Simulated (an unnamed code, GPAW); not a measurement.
# Al2S2 under honeycomb GeS, AB in an electric field, part 2 of 3

Aim: the dipole that a field along the normal induces in Al2S2 under honeycomb GeS, AB.

GPAW 26.7.0 and the unnamed code; unnamed-code plane waves; layer without images along its normal, relaxation of atoms and in-plane cell, with D3(BJ) dispersion (the session's first sound run).

So far. Step 2 (Relaxation): The relaxation lowered the energy of the cell by 0.171 eV.

### Step 3. Plane waves, PBE

The work function is the vacuum plateau of the electrostatic potential less the Fermi level; a dipole layer lets the two faces have plateaus of their own.

This step: GPAW, PAW setups; slab in vacuum (GPAW 26.7.0).

The cell differs from the one that the last finished run ended in (c 41.340 → 25.207 Å).

Contents of run.py:

```python
import json
import numpy as np
from ase import Atoms
from gpaw import GPAW, PW

slab = Atoms(
    ['S', 'Al', 'Al', 'S', 'S', 'Ge'],
    positions=[
        [-0.00000, 2.03304, 8.00000],
        [-0.00000, 0.00000, 9.08814],
        [-0.00000, 0.00000, 11.66569],
        [-0.00000, 2.03304, 12.75050],
        [-0.00000, 0.00000, 15.86377],
        [1.76066, 1.01652, 17.20658]],
    cell=[[3.52133, -0.0, 0.0], [-1.76066, 3.04956, -0.0], [0.0, -0.0, 25.2066]],
    pbc=[True, True, False])

slab.calc = GPAW(mode=PW(400), xc='PBE', kpts={'size': (9, 9, 1), 'gamma': True},
                 occupations={'name': 'fermi-dirac', 'width': 0.05}, nbands='200%',
                 convergence={'density': 1e-05}, maxiter=200,
                 poissonsolver={'dipolelayer': 'xy'},
                 symmetry={'tolerance': 1e-3}, txt='slab.txt')
result = {}
energy = slab.get_potential_energy()
fermi = slab.calc.get_fermi_level()
v = slab.calc.get_electrostatic_potential().mean((0, 1)) - fermi
n = slab.calc.get_pseudo_density().mean((0, 1))
L = slab.cell[2, 2]
z = np.arange(len(v)) * L / len(v)
low, high = slab.positions[:, 2].min(), slab.positions[:, 2].max()
below, above = np.interp([low - 5.8, high + 5.8], z, v)
slopes = [np.interp(x, z, np.gradient(v, z)) for x in (low - 5.8, high + 5.8)]
eps = np.array([[slab.calc.get_eigenvalues(k, s) for k in range(len(slab.calc.get_ibz_k_points()))]
                for s in range(slab.calc.get_number_of_spins())]) - fermi
top, bottom = eps[eps < 0].max(), eps[eps > 0].min()
dipole = slab.get_dipole_moment()[2]
print(f'energy {energy:.4f} eV, Fermi level {fermi:.4f} eV, dipole {dipole:.5f} e A')
print(f'potential 5.8 A off the faces, from the Fermi level: lower {below:.4f} eV, upper {above:.4f} eV')
print(f'slope of the potential there: lower {slopes[0]:.5f}, upper {slopes[1]:.5f} eV/A')
print(f'nearest levels on the mesh: {top:.4f} and {bottom:.4f} eV')
print('magnetic moment', round(slab.get_magnetic_moment(), 3))
result.update(energy=energy, fermi=fermi, dipole=dipole, below=below, above=above, slopes=slopes, edges=[top, bottom],
              z=z.tolist(), v=v.tolist(), n=n.tolist(), positions=slab.positions.tolist(),
              forces=slab.get_forces(apply_constraint=False).tolist(), moments=slab.get_magnetic_moments().tolist())
json.dump(result, open('result.json', 'w'))
```

On the command line:

```
> OMP_NUM_THREADS=1 OPENBLAS_NUM_THREADS=1 python run.py
```

What it wrote:

```text
energy -28.1013 eV, Fermi level -0.0631 eV, dipole 0.04225 e A
potential 5.8 A off the faces, from the Fermi level: lower 5.1183 eV, upper 4.4190 eV
slope of the potential there: lower -0.00013, upper 0.00009 eV/A
nearest levels on the mesh: -0.9564 and 0.9300 eV
magnetic moment 0.0
```

Numbers from this step:

* dipole along the normal: 0.04225 e·Å
* levels nearest the Fermi level on the mesh: -0.9564, 0.9300 eV from the Fermi level
* upper work function: 4.419 eV
* lower work function: 5.118 eV
* upper ionisation energy: 5.375 eV

The electrostatic potential energy of an electron (without an applied field's), less the Fermi level, planar mean oscillates, so the rows of the table below give means over windows of 1 Å about each position, cut where the curve ends. Its maxima inside the range that stand out by 2 % of the span (Å: eV): 8.6: -9.01, 10.4: 1.95, 12.1: -9.11, 14.3: 4.46, 16.5: -6.54. Its minima: 8.0: -16.3, 9.0: -10.5, 11.8: -10.5, 12.7: -16.5, 15.9: -15.6, 17.2: -14.9.

Electrostatic potential energy of an electron (without an applied field's), less the Fermi level, planar mean against z; means over each step:

```csv
z (Å),"electrostatic potential energy of an electron (without an applied field's), less the Fermi level, planar mean (eV)"
0,4.99
1,5.12
2,5.12
3,5.12
4,5.12
5,5.11
6,4.99
7,2.32
8,-11.9
9,-9.18
10,-0.331
11,-2.64
12,-10.2
13,-9.40
14,3.62
15,1.04
16,-11.2
17,-11.2
18,-1.60
19,3.93
20,4.38
21,4.42
22,4.42
23,4.42
24,4.42
25,4.48
```

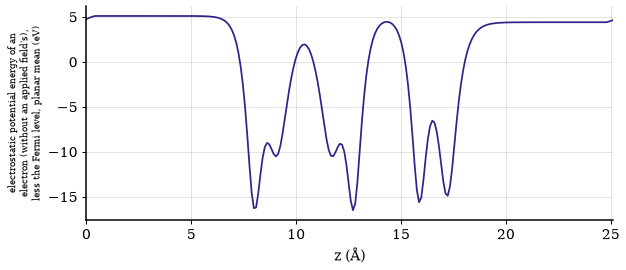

Electrostatic potential energy of an electron (without an applied field's), less the Fermi level, planar mean, plotted against z.

Pseudo valence density, planar mean against z:

```csv
z (Å),"pseudo valence density, planar mean (e/Å³)"
4,1.3e-5
5,2.1e-4
6,0.00474
7,0.104
8,0.359
9,0.188
10,0.113
11,0.119
12,0.308
13,0.362
14,0.0572
15,0.149
16,0.373
17,0.163
18,0.156
19,0.0145
20,0.00104
21,7.9e-5
22,3.9e-6
```

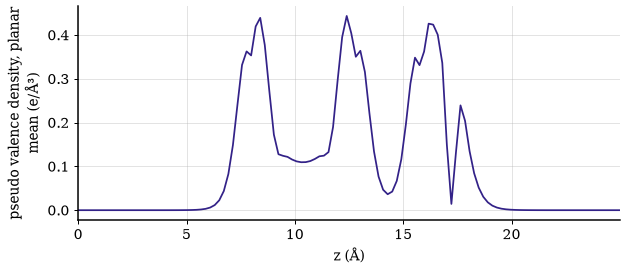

Pseudo valence density, planar mean, plotted against z.

Force by atom:

```csv
atom,x (eV/Å),y (eV/Å),z (eV/Å),size
S1,0.000,0.000,-0.116,0.116
Al2,0.000,0.000,-0.038,0.038
Al3,0.000,0.000,-0.017,0.017
S4,0.000,0.000,0.025,0.025
S5,0.000,0.000,0.056,0.056
Ge6,0.000,0.000,0.091,0.091
```

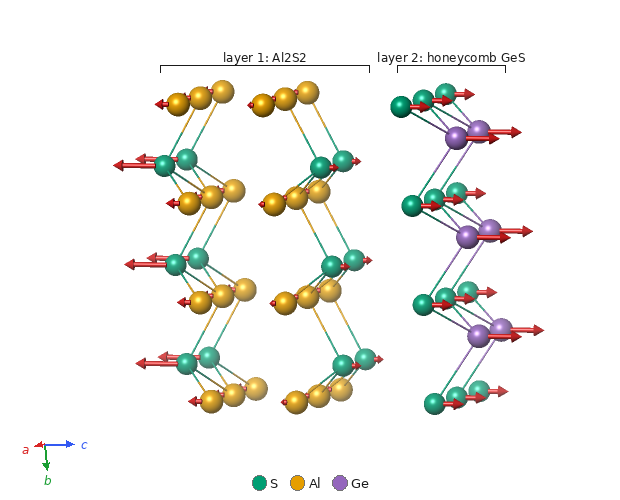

Force as arrows, the longest 0.116 eV/Å. Bonds to atoms that aren't drawn are left out. 2×3×1 cells are drawn. Some periodic images of atoms are drawn too.

The layer is gapped, so the Fermi level lies somewhere inside the gap, set by smearing and numerics, and these work functions are no property of the material; the band edges below the vacuum level are. The potential is flat to 1.3e-4 eV/Å where it is read, so the vacuum is wide enough. The geometry is the other program's minimum (found with a dispersion term); here the largest force on a free atom is 0.12 eV/Å.

### Step 4. In a field

A uniform field along the normal polarises the slab; the atoms stay fixed, so this is the electronic response alone.

Edit run.py of step 3 so:

```diff
@@ -4,2 +4,3 @@
 from gpaw import GPAW, PW
+from gpaw.external import ConstantElectricField
 
@@ -21,2 +22,3 @@
                  poissonsolver={'dipolelayer': 'xy'},
+                 external=ConstantElectricField(-0.2, [0, 0, 1]),
                  symmetry={'tolerance': 1e-3}, txt='slab.txt')
```

What it wrote:

```text
energy -28.1051 eV, Fermi level -0.1025 eV, dipole -0.07890 e A
potential 5.8 A off the faces, from the Fermi level: lower 4.1562 eV, upper 5.4864 eV
slope of the potential there: lower -0.00009, upper 0.00015 eV/A
nearest levels on the mesh: -0.9270 and 0.8873 eV
magnetic moment 0.0
```

This step gave:

| Property | Result |
| --- | --- |
| dipole along the normal | -0.07890 e·Å |
| levels nearest the Fermi level on the mesh | -0.9270, 0.8873 eV from the Fermi level |
| potential below the slab, the applied field's own ramp left out | 4.156 eV from the Fermi level |
| potential above the slab, the applied field's own ramp left out | 5.486 eV from the Fermi level |

The electrostatic potential energy of an electron (without an applied field's), less the Fermi level, planar mean oscillates, so the rows of the table below give means over windows of 2 Å about each position, cut where the curve ends. Its maxima inside the range that stand out by 2 % of the span (Å: eV): 8.6: -9.64, 10.4: 1.62, 12.1: -9.15, 14.3: 4.77, 16.5: -5.90, 23.2: 5.49. Its minima: 8.0: -17.0, 9.0: -11.1, 11.8: -10.6, 12.7: -16.4, 15.9: -15.1, 17.2: -14.1.

Table of electrostatic potential energy of an electron (without an applied field's), less the Fermi level, planar mean by z; means over each step:

```csv
z (Å),"electrostatic potential energy of an electron (without an applied field's), less the Fermi level, planar mean (eV)"
0,4.28
2,4.16
4,4.16
6,3.86
8,-8.95
10,-2.68
12,-10.2
14,1.96
16,-7.67
18,-2.35
20,5.41
22,5.49
24,5.47
```

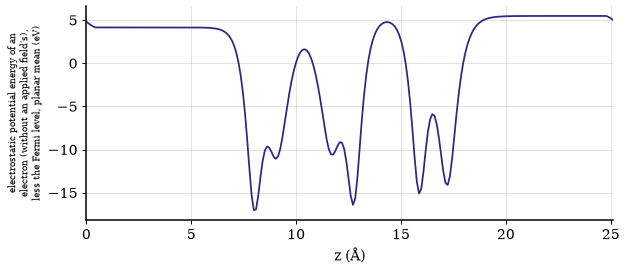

Electrostatic potential energy of an electron (without an applied field's), less the Fermi level, planar mean, plotted against z.

Force by atom:

```csv
atom,x (eV/Å),y (eV/Å),z (eV/Å),size
S1,0.0000,0.0000,-0.0743,0.0743
Al2,0.0000,0.0000,-0.0828,0.0828
Al3,0.0000,0.0000,-0.0574,0.0574
S4,0.0000,0.0000,0.0702,0.0702
S5,0.0000,0.0000,0.0813,0.0813
Ge6,0.0000,0.0000,0.0620,0.0620
```

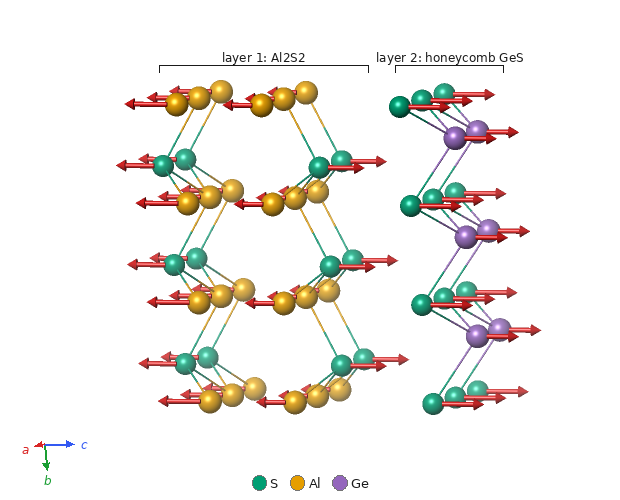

Force as arrows, the longest 0.0828 eV/Å. Bonds to atoms that aren't drawn are left out. 2×3×1 cells are drawn. Some periodic images of atoms are drawn too.

The dipole is now -0.0789 e Å, against 0.042 in the run without a field.

### Step 5. Field on

Edit run.py of step 4 so:

```diff
@@ -22,3 +22,3 @@
                  poissonsolver={'dipolelayer': 'xy'},
-                 external=ConstantElectricField(-0.2, [0, 0, 1]),
+                 external=ConstantElectricField(-0.1, [0, 0, 1]),
                  symmetry={'tolerance': 1e-3}, txt='slab.txt')
```

What it wrote:

```text
energy -28.1002 eV, Fermi level -0.0773 eV, dipole -0.01864 e A
potential 5.8 A off the faces, from the Fermi level: lower 4.6318 eV, upper 4.9462 eV
slope of the potential there: lower -0.00011, upper 0.00012 eV/A
nearest levels on the mesh: -0.9527 and 0.9168 eV
magnetic moment 0.0
```

Numbers from this step:

| Item | Value |
| --- | --- |
| dipole along the normal | -0.01864 e·Å |
| levels nearest the Fermi level on the mesh | -0.9527, 0.9168 eV from the Fermi level |
| potential below the slab, the applied field's own ramp left out | 4.632 eV from the Fermi level |
| potential above the slab, the applied field's own ramp left out | 4.946 eV from the Fermi level |

The electrostatic potential energy of an electron (without an applied field's), less the Fermi level, planar mean oscillates, so the rows of the table below give means over windows of 1 Å about each position, cut where the curve ends. Its maxima inside the range that stand out by 2 % of the span (Å: eV): 8.6: -9.33, 10.4: 1.78, 12.1: -9.13, 14.3: 4.61, 16.5: -6.22. Its minima: 8.0: -16.7, 9.0: -10.8, 11.8: -10.5, 12.7: -16.5, 15.9: -15.4, 17.2: -14.5.

Table of electrostatic potential energy of an electron (without an applied field's), less the Fermi level, planar mean by z; means over each step:

```csv
z (Å),"electrostatic potential energy of an electron (without an applied field's), less the Fermi level, planar mean (eV)"
0,4.69
1,4.63
2,4.63
3,4.63
4,4.63
5,4.63
6,4.51
7,1.87
8,-12.3
9,-9.47
10,-0.535
11,-2.76
12,-10.2
13,-9.33
14,3.76
15,1.22
16,-10.9
17,-10.9
18,-1.14
19,4.44
20,4.91
21,4.94
22,4.95
23,4.95
24,4.95
25,4.92
```

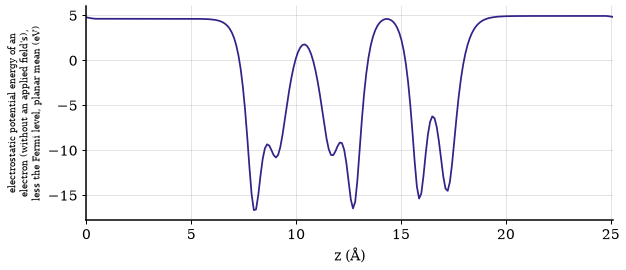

Electrostatic potential energy of an electron (without an applied field's), less the Fermi level, planar mean, plotted against z.

Force by atom:

```csv
atom,x (eV/Å),y (eV/Å),z (eV/Å),size
S1,0.0000,0.0000,-0.0950,0.0950
Al2,0.0000,0.0000,-0.0604,0.0604
Al3,0.0000,0.0000,-0.0374,0.0374
S4,0.0000,0.0000,0.0477,0.0477
S5,0.0000,0.0000,0.0684,0.0684
Ge6,0.0000,0.0000,0.0761,0.0761
```

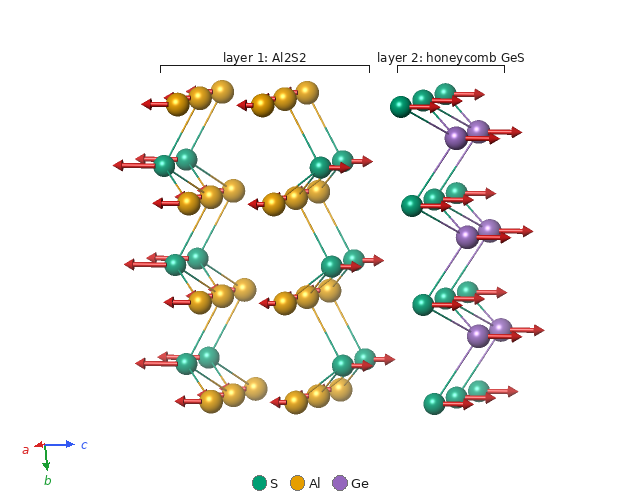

Force as arrows, the longest 0.0950 eV/Å. Bonds to atoms that aren't drawn are left out. 2×3×1 cells are drawn. Some periodic images of atoms are drawn too.

The dipole is now -0.0186 e Å, against 0.042 in the run without a field.

### Step 6. In a field

Edit run.py of step 5 so:

```diff
@@ -22,3 +22,3 @@
                  poissonsolver={'dipolelayer': 'xy'},
-                 external=ConstantElectricField(-0.1, [0, 0, 1]),
+                 external=ConstantElectricField(-0.05, [0, 0, 1]),
                  symmetry={'tolerance': 1e-3}, txt='slab.txt')
```

What it wrote:

```text
energy -28.1000 eV, Fermi level -0.0700 eV, dipole 0.01146 e A
potential 5.8 A off the faces, from the Fermi level: lower 4.8750 eV, upper 4.6820 eV
slope of the potential there: lower -0.00012, upper 0.00010 eV/A
nearest levels on the mesh: -0.9560 and 0.9270 eV
magnetic moment 0.0
```

### Step 7. In a field

Edit run.py of step 6 so:

```diff
@@ -22,3 +22,3 @@
                  poissonsolver={'dipolelayer': 'xy'},
-                 external=ConstantElectricField(-0.05, [0, 0, 1]),
+                 external=ConstantElectricField(0.05, [0, 0, 1]),
                  symmetry={'tolerance': 1e-3}, txt='slab.txt')
```

What it wrote:

```text
energy -28.1041 eV, Fermi level -0.0592 eV, dipole 0.07153 e A
potential 5.8 A off the faces, from the Fermi level: lower 5.3648 eV, upper 4.1592 eV
slope of the potential there: lower -0.00014, upper 0.00008 eV/A
nearest levels on the mesh: -0.9513 and 0.9286 eV
magnetic moment 0.0
```

### Step 8. Field on

Edit run.py of step 7 so:

```diff
@@ -22,3 +22,3 @@
                  poissonsolver={'dipolelayer': 'xy'},
-                 external=ConstantElectricField(0.05, [0, 0, 1]),
+                 external=ConstantElectricField(0.1, [0, 0, 1]),
                  symmetry={'tolerance': 1e-3}, txt='slab.txt')
```

What it wrote:

```text
energy -28.1085 eV, Fermi level -0.0574 eV, dipole 0.10154 e A
potential 5.8 A off the faces, from the Fermi level: lower 5.6134 eV, upper 3.9020 eV
slope of the potential there: lower -0.00014, upper 0.00007 eV/A
nearest levels on the mesh: -0.9412 and 0.9087 eV
magnetic moment 0.0
```

The electrostatic potential energy of an electron (without an applied field's), less the Fermi level, planar mean oscillates, so the rows of the table below give means over windows of 2 Å about each position, cut where the curve ends. Its maxima inside the range that stand out by 2 % of the span (Å: eV): 1.8: 5.61, 8.6: -8.68, 10.4: 2.13, 12.1: -9.08, 14.3: 4.32, 16.5: -6.85. Its minima: 8.0: -15.9, 9.0: -10.2, 11.8: -10.4, 12.7: -16.5, 15.9: -15.9, 17.2: -15.3.

Table of electrostatic potential energy of an electron (without an applied field's), less the Fermi level, planar mean by z; means over each step:

```csv
z (Å),"electrostatic potential energy of an electron (without an applied field's), less the Fermi level, planar mean (eV)"
0,5.45
2,5.61
4,5.61
6,5.29
8,-7.82
10,-2.07
12,-10.1
14,1.56
16,-8.48
18,-3.71
20,3.84
22,3.90
24,3.92
```

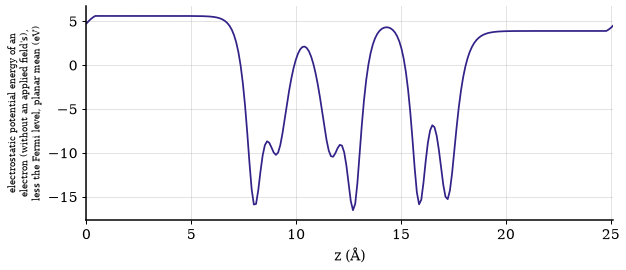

Electrostatic potential energy of an electron (without an applied field's), less the Fermi level, planar mean against z.

The dipole is now 0.102 e Å, against 0.042 in the run without a field.

### Step 9. Field on

Edit run.py of step 8 so:

```diff
@@ -22,3 +22,3 @@
                  poissonsolver={'dipolelayer': 'xy'},
-                 external=ConstantElectricField(0.1, [0, 0, 1]),
+                 external=ConstantElectricField(0.2, [0, 0, 1]),
                  symmetry={'tolerance': 1e-3}, txt='slab.txt')
```

What it wrote:

```text
energy -28.1216 eV, Fermi level -0.0558 eV, dipole 0.16151 e A
potential 5.8 A off the faces, from the Fermi level: lower 6.1129 eV, upper 3.3905 eV
slope of the potential there: lower -0.00016, upper 0.00005 eV/A
nearest levels on the mesh: -0.9109 and 0.8664 eV
magnetic moment 0.0
```

(Part 2 of 3 ends here.)

[Logs are printed without paths, hosts, clocks, repeated set-up lines and the standing remarks that a program may print on its own settings, such as how far it seeks lower states.]

[Hosts, paths, dates, database ids (printed as entryN), source tags and the programs' standing remarks are cut or masked in the printed files.]
